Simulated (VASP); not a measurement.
Geometry relaxation of Al3Si2F (part 1 of 5)

- system: Al3Si2F (P6mm, 6 atoms in the cell)
- method: Kohn-Sham DFT of a periodic cell, PBE, VASP PAW PBE potentials, recommended, no spin polarisation (VASP 6.6.1)

The structure was built on a prototype by a generator; it need not be a known phase. The run did not end well.

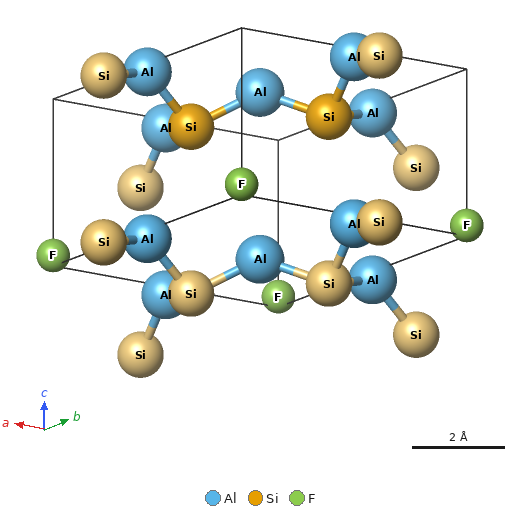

Fig. 1: The input geometry (ball-and-stick view of the cell of the calculation, seen at an oblique angle; neighbours outside the cell are drawn fainter).

What the run reported

```json
{"quantity": "outcome", "value": "not converged"}
{"quantity": "space group (tolerance 0.01 Å)", "value": "P6mm (183)"}
{"quantity": "electrons treated", "value": "24"}
{"quantity": "free energy", "value": "−24.1613 eV"}
{"quantity": "Fermi energy", "value": "5.148 eV"}
{"quantity": "gap on the k-point mesh", "value": "none (metallic)"}
{"quantity": "pressure", "value": "0.68 GPa"}
{"quantity": "final volume", "value": "109.21 Å³"}
{"quantity": "largest force (length of the vector) at the end", "value": "0.101 eV/Å"}
{"quantity": "final cell", "value": "a = 5.689 Å, b = 5.689 Å, c = 3.897 Å, α = 90.00°, β = 90.00°, γ = 120.00°"}
{"quantity": "hardware", "value": "2 threads of Intel Xeon @ 2.50GHz (Skylake/Cascade Lake), 160 GiB of memory available, shared host"}
{"quantity": "wall time", "value": "3.2 min (CPU time 6.3 min)"}
{"quantity": "peak memory", "value": "0.16 GiB"}
```

The run did not converge. Its last values are not results.

INCAR
```
PREC = Normal
ENCUT = 520
EDIFF = 1E-4
ISMEAR = 0
SIGMA = 0.15
LREAL = F
LASPH = T
NELM = 60
ALGO = Fast
ISIF = 3
LWAVE = F
LCHARG = F
GGA = PE
IBRION = 2
NSW = 24
EDIFFG = -0.08
KPAR = 2
```

KPOINTS
```
Automatic mesh
0
Gamma
  3 3 4
```

POSCAR
```
Al3Si2F
1.0
    5.2975641900      0.0000000000      0.0000000000
   -2.6487820900      4.5878251600      0.0000000000
    0.0000000000      0.0000000000      4.1447529300
Al Si F
3 2 1
Direct
    0.5000000000      0.0000000000      0.9499349700
    0.0000000000      0.5000000000      0.9499349700
    0.5000000000      0.5000000000      0.9499349700
    0.3333333300      0.6666666700      0.7745533000
    0.6666666700      0.3333333300      0.7745533000
    0.0000000000      0.0000000000      0.0627605000
```

Launch command:
```bash
cat potpaw_PBE.64/Al/POTCAR potpaw_PBE.64/Si/POTCAR potpaw_PBE.64/F/POTCAR > POTCAR
mpirun -np 2 vasp_std > vasp.out
```

OSZICAR
```
N       E                     dE             d eps       ncg     rms          rms(c)
DAV:   1     0.119184909507E+03    0.11918E+03   -0.10078E+04   288   0.124E+03
DAV:   2     0.435926857439E+01   -0.11483E+03   -0.11301E+03   384   0.210E+02
DAV:   3    -0.107489676373E+01   -0.54342E+01   -0.54146E+01   400   0.539E+01
DAV:   4    -0.116305663309E+01   -0.88160E-01   -0.88138E-01   424   0.689E+00
DAV:   5    -0.116592902531E+01   -0.28724E-02   -0.28721E-02   424   0.103E+00    0.127E+01
RMM:   6     0.572053915811E+01    0.68865E+01   -0.10640E+01   288   0.172E+01    0.697E+00
RMM:   7     0.676795761798E+01    0.10474E+01   -0.94689E+00   289   0.131E+01    0.371E+00
RMM:   8     0.672515440592E+01   -0.42803E-01   -0.88583E-01   289   0.642E+00    0.256E+00
RMM:   9     0.671560179763E+01   -0.95526E-02   -0.17838E-01   290   0.301E+00    0.477E-01
RMM:  10     0.671562204228E+01    0.20245E-04   -0.88730E-02   310   0.151E+00    0.245E-01
RMM:  11     0.671468750889E+01   -0.93453E-03   -0.12783E-02   304   0.697E-01    0.192E-01
RMM:  12     0.671449416217E+01   -0.19335E-03   -0.21105E-03   291   0.301E-01    0.779E-02
RMM:  13     0.671445332413E+01   -0.40838E-04   -0.50882E-04   231   0.142E-01
   1 F= 0.67144533E+01 E0= 0.67195128E+01  d E =0.671445E+01
       N       E                     dE             d eps       ncg     rms          rms(c)
DAV:   1    -0.682307666911E+02   -0.74945E+02   -0.24693E+03   360   0.261E+02    0.413E+01
RMM:   2    -0.277337696052E+02    0.40497E+02   -0.18575E+02   323   0.834E+01    0.273E+01
RMM:   3    -0.773941216822E+02   -0.49660E+02   -0.96736E+01   355   0.483E+01    0.501E+01
RMM:   4    -0.184244047994E+02    0.58970E+02   -0.26034E+01   366   0.227E+01    0.422E+01
RMM:   5    -0.102618525157E+03   -0.84194E+02   -0.15768E+01   344   0.160E+01    0.506E+01
RMM:   6    -0.101695687521E+03    0.92284E+00   -0.31735E+00   411   0.853E+00    0.508E+01
RMM:   7    -0.271903517305E+02    0.74505E+02   -0.11516E+01   330   0.118E+01    0.436E+01
RMM:   8    -0.274856774386E+02   -0.29533E+00   -0.29615E+02   505   0.682E+01    0.178E+01
RMM:   9    -0.408716863330E+02   -0.13386E+02   -0.22826E+01   397   0.236E+01    0.217E+01
RMM:  10    -0.123886446385E+02    0.28483E+02   -0.28696E+01   412   0.255E+01    0.115E+01
RMM:  11    -0.101334957359E+02    0.22551E+01   -0.76755E+00   353   0.983E+00    0.966E+00
RMM:  12    -0.858543410796E+01    0.15481E+01   -0.12534E+00   344   0.471E+00    0.825E+00
RMM:  13    -0.643679433526E+01    0.21486E+01   -0.18117E+00   323   0.496E+00    0.636E+00
RMM:  14    -0.367567956985E+01    0.27611E+01   -0.10995E+01   454   0.107E+01    0.610E+00
RMM:  15    -0.348571903689E+01    0.18996E+00   -0.99923E-01   341   0.344E+00    0.564E+00
RMM:  16    -0.385396672419E+01   -0.36825E+00   -0.27447E-01   325   0.264E+00    0.624E+00
RMM:  17    -0.118811350713E+02   -0.80272E+01   -0.98224E+00   496   0.979E+00    0.291E+01
RMM:  18    -0.113748027776E+02    0.50633E+00   -0.34455E-01   350   0.241E+00    0.290E+01
RMM:  19    -0.126432610038E+02   -0.12685E+01   -0.18603E-01   368   0.121E+00    0.325E+01
RMM:  20    -0.107136032507E+02    0.19297E+01   -0.18964E+00   309   0.178E+00    0.316E+01
RMM:  21    -0.116979112756E+02   -0.98431E+00   -0.22235E-01   336   0.897E-01    0.324E+01
RMM:  22    -0.345245440625E+01    0.82455E+01   -0.20016E+00   493   0.519E+00    0.917E+00
RMM:  23    -0.356946945944E+01   -0.11702E+00   -0.19795E+00   484   0.491E+00    0.692E+00
RMM:  24    -0.380970249354E+01   -0.24023E+00   -0.93135E-01   467   0.360E+00    0.762E+00
RMM:  25    -0.384750355191E+01   -0.37801E-01   -0.26147E-02   355   0.601E-01    0.767E+00
RMM:  26    -0.368241977865E+01    0.16508E+00   -0.21617E-01   453   0.170E+00    0.717E+00
RMM:  27    -0.365509436088E+01    0.27325E-01   -0.12738E-01   427   0.124E+00    0.686E+00
RMM:  28    -0.348795233951E+01    0.16714E+00   -0.17640E-01   454   0.146E+00    0.614E+00
RMM:  29    -0.347902486566E+01    0.89275E-02   -0.52334E-02   357   0.939E-01    0.632E+00
RMM:  30    -0.347631714453E+01    0.27077E-02   -0.20520E-03   304   0.237E-01    0.631E+00
RMM:  31    -0.344145970100E+01    0.34857E-01   -0.45280E-03   272   0.275E-01    0.626E+00
RMM:  32    -0.335874345245E+01    0.82716E-01   -0.57349E-03   356   0.270E-01    0.608E+00
RMM:  33    -0.298062769723E+01    0.37812E+00   -0.20179E-01   468   0.123E+00    0.527E+00
RMM:  34    -0.296543858799E+01    0.15189E-01   -0.10015E-01   499   0.106E+00    0.485E+00
RMM:  35    -0.292186007441E+01    0.43579E-01   -0.21970E-01   499   0.152E+00    0.434E+00
RMM:  36    -0.298052537555E+01   -0.58665E-01   -0.15194E-01   501   0.131E+00    0.407E+00
RMM:  37    -0.309754334240E+01   -0.11702E+00   -0.18753E-01   501   0.144E+00    0.386E+00
RMM:  38    -0.317012120363E+01   -0.72578E-01   -0.69631E-02   490   0.891E-01    0.385E+00
RMM:  39    -0.313294618694E+01    0.37175E-01   -0.45048E-03   368   0.273E-01    0.383E+00
RMM:  40    -0.314240900470E+01   -0.94628E-02   -0.61638E-03   334   0.413E-01    0.398E+00
RMM:  41    -0.287204976280E+01    0.27036E+00   -0.47043E-02   463   0.828E-01    0.371E+00
RMM:  42    -0.280051971251E+01    0.71530E-01   -0.49807E-03   356   0.226E-01    0.367E+00
RMM:  43    -0.261700370902E+01    0.18352E+00   -0.25930E-02   440   0.531E-01    0.349E+00
RMM:  44    -0.246861635410E+01    0.14839E+00   -0.20712E-02   438   0.439E-01    0.340E+00
RMM:  45    -0.236769435189E+01    0.10092E+00   -0.10135E-02   376   0.302E-01    0.330E+00
RMM:  46    -0.215240184328E+01    0.21529E+00   -0.41089E-02   443   0.604E-01    0.308E+00
RMM:  47    -0.226398916605E+01   -0.11159E+00   -0.32512E-01   505   0.189E+00    0.333E+00
RMM:  48    -0.215821169955E+01    0.10578E+00   -0.11017E-02   423   0.442E-01    0.317E+00
RMM:  49    -0.211594675234E+01    0.42265E-01   -0.36033E-03   329   0.289E-01    0.300E+00
RMM:  50    -0.187542519277E+01    0.24052E+00   -0.82587E-02   493   0.101E+00    0.245E+00
RMM:  51    -0.171863249912E+01    0.15679E+00   -0.76707E-02   448   0.765E-01    0.200E+00
RMM:  52    -0.167479197906E+01    0.43841E-01   -0.11157E-01   468   0.874E-01    0.318E+00
RMM:  53    -0.194371914276E+01   -0.26893E+00   -0.43691E-01   520   0.201E+00    0.253E+00
RMM:  54    -0.164385173360E+01    0.29987E+00   -0.30847E-01   516   0.176E+00    0.133E+00
RMM:  55    -0.164014611231E+01    0.37056E-02   -0.14880E-02   359   0.344E-01    0.114E+00
RMM:  56    -0.181485419544E+01   -0.17471E+00   -0.67260E-02   442   0.637E-01    0.739E+00
RMM:  57    -0.188345841815E+01   -0.68604E-01   -0.58439E-01   519   0.227E+00    0.259E+00
RMM:  58    -0.174156607275E+01    0.14189E+00   -0.95156E-02   494   0.118E+00    0.191E+00
RMM:  59    -0.164729613477E+01    0.94270E-01   -0.70974E-02   469   0.744E-01    0.881E-01
RMM:  60    -0.165082191700E+01   -0.35258E-02   -0.21355E-02   341   0.247E-01
   2 F= -.16508219E+01 E0= -.15934236E+01  d E =-.836528E+01
       N       E                     dE             d eps       ncg     rms          rms(c)
DAV:   1    -0.936415509730E+02   -0.91994E+02   -0.18305E+03   376   0.248E+02    0.691E+01
RMM:   2     0.310883429772E+02    0.12473E+03   -0.28833E+02   398   0.107E+02    0.235E+01
RMM:   3     0.255969927525E+02   -0.54914E+01   -0.20572E+02   400   0.102E+02    0.995E+00
RMM:   4     0.271727003991E+02    0.15757E+01   -0.71816E-01   417   0.444E+01    0.290E+01
RMM:   5     0.298858260145E+02    0.27131E+01   -0.44378E+00   431   0.164E+01    0.102E+01
RMM:   6     0.303474830310E+02    0.46166E+00   -0.27203E+00   412   0.128E+01    0.576E+00
RMM:   7     0.301859192695E+02   -0.16156E+00   -0.28652E+00   421   0.117E+01    0.506E+00
RMM:   8     0.300776995801E+02   -0.10822E+00   -0.20840E+00   426   0.994E+00    0.483E+00
RMM:   9     0.299989306597E+02   -0.78769E-01   -0.11578E+00   448   0.792E+00    0.488E+00
RMM:  10     0.299014883000E+02   -0.97442E-01   -0.11566E+00   449   0.722E+00    0.505E+00
RMM:  11     0.298797218310E+02   -0.21766E-01   -0.75186E-01   419   0.656E+00    0.485E+00
RMM:  12     0.298301986567E+02   -0.49523E-01   -0.74391E-01   447   0.607E+00    0.483E+00
RMM:  13     0.297844470653E+02   -0.45752E-01   -0.55687E-01   444   0.531E+00    0.487E+00
RMM:  14     0.297622646947E+02   -0.22182E-01   -0.47049E-01   448   0.488E+00    0.485E+00
RMM:  15     0.297371058596E+02   -0.25159E-01   -0.40989E-01   443   0.449E+00    0.485E+00
RMM:  16     0.297345554990E+02   -0.25504E-02   -0.30676E-01   434   0.420E+00    0.480E+00
RMM:  17     0.297167865607E+02   -0.17769E-01   -0.26939E-01   428   0.384E+00    0.481E+00
RMM:  18     0.297112170735E+02   -0.55695E-02   -0.26967E-01   434   0.362E+00    0.477E+00
RMM:  19     0.297229657689E+02    0.11749E-01   -0.13536E-01   444   0.349E+00    0.471E+00
RMM:  20     0.297154233919E+02   -0.75424E-02   -0.21385E-01   449   0.322E+00    0.466E+00
RMM:  21     0.297115896981E+02   -0.38337E-02   -0.10144E-01   451   0.294E+00    0.463E+00
RMM:  22     0.297065012293E+02   -0.50885E-02   -0.12792E-01   437   0.264E+00    0.463E+00
RMM:  23     0.297079630741E+02    0.14618E-02   -0.63561E-02   405   0.239E+00    0.463E+00
RMM:  24     0.297019805048E+02   -0.59826E-02   -0.14862E-01   382   0.222E+00    0.463E+00
RMM:  25     0.297059416907E+02    0.39612E-02   -0.43603E-02   359   0.207E+00    0.463E+00
RMM:  26     0.297041356050E+02   -0.18061E-02   -0.11624E-01   388   0.198E+00    0.464E+00
RMM:  27     0.297049009144E+02    0.76531E-03   -0.83070E-02   344   0.188E+00    0.464E+00
RMM:  28     0.297076552560E+02    0.27543E-02   -0.77904E-02   421   0.188E+00    0.465E+00
RMM:  29     0.297075838427E+02   -0.71413E-04   -0.99858E-02   449   0.193E+00    0.469E+00
RMM:  30     0.297017891826E+02   -0.57947E-02   -0.12301E-01   466   0.205E+00    0.475E+00
RMM:  31     0.297026297542E+02    0.84057E-03   -0.11252E-01   407   0.191E+00    0.476E+00
RMM:  32     0.297111795725E+02    0.85498E-02   -0.13712E-01   466   0.191E+00    0.472E+00
RMM:  33     0.297134698821E+02    0.22903E-02   -0.11731E-01   423   0.170E+00    0.472E+00
RMM:  34     0.297171183580E+02    0.36485E-02   -0.10045E-01   385   0.161E+00    0.472E+00
RMM:  35     0.297201759916E+02    0.30576E-02   -0.11646E-01   358   0.154E+00    0.473E+00
RMM:  36     0.297215049685E+02    0.13290E-02   -0.13800E-01   323   0.148E+00    0.473E+00
RMM:  37     0.297260859907E+02    0.45810E-02   -0.11466E-01   317   0.145E+00    0.473E+00
RMM:  38     0.297304342944E+02    0.43483E-02   -0.12386E-01   307   0.143E+00    0.473E+00
RMM:  39     0.297299649008E+02   -0.46939E-03   -0.18106E-01   298   0.140E+00    0.473E+00
RMM:  40     0.297384786109E+02    0.85137E-02   -0.98197E-02   277   0.138E+00    0.473E+00
RMM:  41     0.297377548819E+02   -0.72373E-03   -0.19915E-01   308   0.137E+00    0.473E+00
RMM:  42     0.297426934577E+02    0.49386E-02   -0.14672E-01   286   0.135E+00    0.472E+00
RMM:  43     0.297432609438E+02    0.56749E-03   -0.20246E-01   310   0.135E+00    0.473E+00
RMM:  44     0.297500852651E+02    0.68243E-02   -0.14072E-01   342   0.134E+00    0.473E+00
RMM:  45     0.297467936907E+02   -0.32916E-02   -0.25002E-01   274   0.133E+00    0.473E+00
RMM:  46     0.297575058108E+02    0.10712E-01   -0.10966E-01   283   0.131E+00    0.473E+00
RMM:  47     0.163693898933E+02   -0.13388E+02   -0.42869E+01   514   0.242E+01    0.117E+01
RMM:  48     0.160042123163E+02   -0.36518E+00   -0.30016E+00   506   0.908E+00    0.123E+01
RMM:  49     0.171198884026E+02    0.11157E+01    0.15499E+00   496   0.616E+00    0.118E+01
RMM:  50     0.199962664526E+02    0.28764E+01   -0.18376E-01   504   0.504E+00    0.105E+01
RMM:  51     0.197267649428E+02   -0.26950E+00   -0.30817E-01   444   0.334E+00    0.105E+01
RMM:  52     0.209243192335E+02    0.11976E+01   -0.11906E-01   508   0.409E+00    0.973E+00
RMM:  53     0.207093629892E+02   -0.21496E+00   -0.20244E-01   495   0.294E+00    0.979E+00
RMM:  54     0.208826533164E+02    0.17329E+00   -0.46887E-02   469   0.240E+00    0.972E+00
RMM:  55     0.207670112870E+02   -0.11564E+00   -0.11261E-01   452   0.204E+00    0.978E+00
RMM:  56     0.203083042516E+02   -0.45871E+00   -0.81623E-02   495   0.212E+00    0.980E+00
RMM:  57     0.285430385594E+02    0.82347E+01   -0.91150E+00   508   0.150E+01    0.582E+00
RMM:  58     0.275807266859E+02   -0.96231E+00   -0.65635E-01   505   0.556E+00    0.708E+00
RMM:  59     0.281555775238E+02    0.57485E+00   -0.43560E-01   511   0.451E+00    0.669E+00
RMM:  60     0.282920997779E+02    0.13652E+00   -0.60644E-01   511   0.443E+00
   3 F= 0.28292100E+02 E0= 0.28319368E+02  d E =0.215776E+02
       N       E                     dE             d eps       ncg     rms          rms(c)
DAV:   1    -0.580854775103E+02   -0.86241E+02   -0.86832E+02   512   0.157E+01    0.268E+01
RMM:   2    -0.295887233208E+02    0.28497E+02   -0.75501E+01   320   0.490E+01    0.137E+01
RMM:   3    -0.229668863710E+02    0.66218E+01   -0.22680E+01   332   0.228E+01    0.290E+01
RMM:   4    -0.284475699055E+02   -0.54807E+01   -0.60714E+01   333   0.390E+01    0.123E+01
RMM:   5    -0.275301642555E+02    0.91741E+00   -0.14437E+00   298   0.920E+00    0.128E+01
RMM:   6    -0.224958187990E+02    0.50343E+01   -0.47356E+00   327   0.116E+01    0.732E+00
RMM:   7    -0.220999006113E+02    0.39592E+00   -0.28859E-01   312   0.294E+00    0.670E+00
RMM:   8    -0.219801533785E+02    0.11975E+00   -0.62727E-02   332   0.122E+00    0.651E+00
RMM:   9    -0.209969021421E+02    0.98325E+00   -0.37630E-01   370   0.237E+00    0.570E+00
RMM:  10    -0.206843495009E+02    0.31255E+00   -0.99642E-02   335   0.136E+00    0.510E+00
RMM:  11    -0.206060799045E+02    0.78270E-01   -0.16296E-02   330   0.590E-01    0.488E+00
RMM:  12    -0.195869501835E+02    0.10191E+01   -0.32771E+00   479   0.680E+00    0.728E-01
RMM:  13    -0.195885836591E+02   -0.16335E-02   -0.42062E-02   369   0.908E-01    0.627E-01
RMM:  14    -0.196540220264E+02   -0.65438E-01   -0.11724E-01   387   0.113E+00    0.231E+00
RMM:  15    -0.195838505339E+02    0.70171E-01   -0.11236E-01   380   0.128E+00    0.486E-01
RMM:  16    -0.196460533891E+02   -0.62203E-01   -0.30450E-01   412   0.195E+00    0.143E+00
RMM:  17    -0.195973210195E+02    0.48732E-01   -0.50033E-02   342   0.860E-01    0.722E-01
RMM:  18    -0.195819922813E+02    0.15329E-01   -0.11697E-02   342   0.593E-01    0.140E-01
RMM:  19    -0.195810709362E+02    0.92135E-03   -0.10792E-03   317   0.220E-01    0.621E-02
RMM:  20    -0.195806529212E+02    0.41802E-03    0.41296E-03   212   0.922E-02    0.431E-02
RMM:  21    -0.195806096413E+02    0.43280E-04    0.18649E-03   240   0.134E-01    0.866E-02
RMM:  22    -0.195800986419E+02    0.51100E-03    0.28297E-03   187   0.667E-02    0.349E-02
RMM:  23    -0.195798802032E+02    0.21844E-03    0.19155E-03   193   0.606E-02    0.167E-02
RMM:  24    -0.195796519421E+02    0.22826E-03    0.22313E-03   115   0.287E-02    0.114E-02
RMM:  25    -0.195794640523E+02    0.18789E-03    0.18380E-03   122   0.303E-02    0.940E-03
RMM:  26    -0.195792978163E+02    0.16624E-03    0.16542E-03    83   0.223E-02    0.698E-03
RMM:  27    -0.195791378444E+02    0.15997E-03    0.15917E-03    74   0.219E-02    0.688E-03
RMM:  28    -0.195790076259E+02    0.13022E-03    0.13027E-03    72   0.208E-02    0.860E-03
RMM:  29    -0.195788731418E+02    0.13448E-03    0.13374E-03    70   0.207E-02    0.952E-03
RMM:  30    -0.195787593313E+02    0.11381E-03    0.11270E-03    68   0.191E-02    0.867E-03
RMM:  31    -0.195786471122E+02    0.11222E-03    0.11212E-03    51   0.184E-02    0.940E-03
RMM:  32    -0.195785571927E+02    0.89920E-04    0.89672E-04    51   0.182E-02
   4 F= -.19578557E+02 E0= -.19542119E+02  d E =-.262930E+02
       N       E                     dE             d eps       ncg     rms          rms(c)
DAV:   1    -0.384301566831E+02   -0.18852E+02   -0.31613E+02   320   0.120E+02    0.438E+01
RMM:   2    -0.434705776276E+02   -0.50404E+01   -0.35879E+02   337   0.931E+01    0.173E+01
RMM:   3    -0.309215522697E+02    0.12549E+02   -0.10713E+01   296   0.228E+01    0.135E+01
RMM:   4    -0.247944821220E+02    0.61271E+01   -0.39192E+01   347   0.304E+01    0.238E+01
RMM:   5    -0.228571471996E+02    0.19373E+01   -0.34928E+00   294   0.108E+01    0.103E+01
RMM:   6    -0.223952358098E+02    0.46191E+00   -0.15569E+00   298   0.740E+00    0.636E+00
RMM:   7    -0.225299229546E+02   -0.13469E+00   -0.17221E+00   312   0.679E+00    0.390E+00
RMM:   8    -0.230038825257E+02   -0.47396E+00   -0.38848E-01   301   0.294E+00    0.428E+00
RMM:   9    -0.253950146461E+02   -0.23911E+01   -0.33420E+00   409   0.723E+00    0.517E+00
RMM:  10    -0.257370723730E+02   -0.34206E+00   -0.12205E-01   337   0.199E+00    0.536E+00
RMM:  11    -0.249958411545E+02    0.74123E+00   -0.22383E-01   328   0.254E+00    0.504E+00
RMM:  12    -0.234007140135E+02    0.15951E+01   -0.17621E+00   435   0.571E+00    0.482E+00
RMM:  13    -0.221987277731E+02    0.12020E+01   -0.99500E-01   411   0.528E+00    0.307E+00
```
